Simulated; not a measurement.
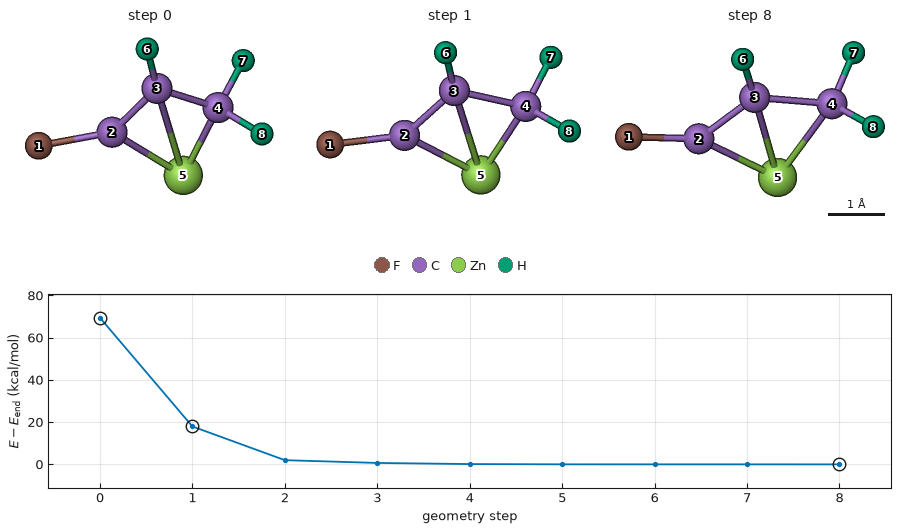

Frames of a relaxation of C₃H₃FZn (coarse preliminary run), marked on the history of the run. The picture is a ball-and-stick view, seen from a free direction.

The start comes from a force field.

Method: RKS PBE-D4/def2-SVP. (force threshold 0.03 eV/Å; at most 200 steps)

Question: Describe the path.

Answer: The energy falls by 69.5 kcal/mol in 8 geometry steps. Largest force component: 9.6 eV/Å at the start, 0.0066 eV/Å at the end. F1 moves most after the best rigid fit: 0.38 Å. By element the largest moves are F 0.38 Å, H 0.29 Å, C 0.29 Å, Zn 0.12 Å. Among the contacts that change: C2–C4 1.975 → 2.488 Å, C4–Zn5 1.763 → 2.052 Å, C3–Zn5 2.557 → 2.321 Å, C3–C4 1.441 → 1.507 Å. Among the angles between lasting bonds that change: C2–C3–C4 91.0° → 119.7°, C3–C4–Zn5 105.5° → 79.8°, F1–C2–Zn5 126.3° → 151.3°. From step 0 to 1: F1 moves most (0.20 Å), energy −51.5 kcal/mol. From step 1 to 8: F1 moves most (0.22 Å), energy −18.0 kcal/mol.

Cost: the run behind this (8 atoms in its input) needed 6 s on 4 threads of Intel Xeon 6975P-C. Launch command: `dft run in.yaml --threads 4 --pin off --events-out ev --progress --plain --max-ram 10444MiB`. The host was shared with other jobs. The program was a development build.
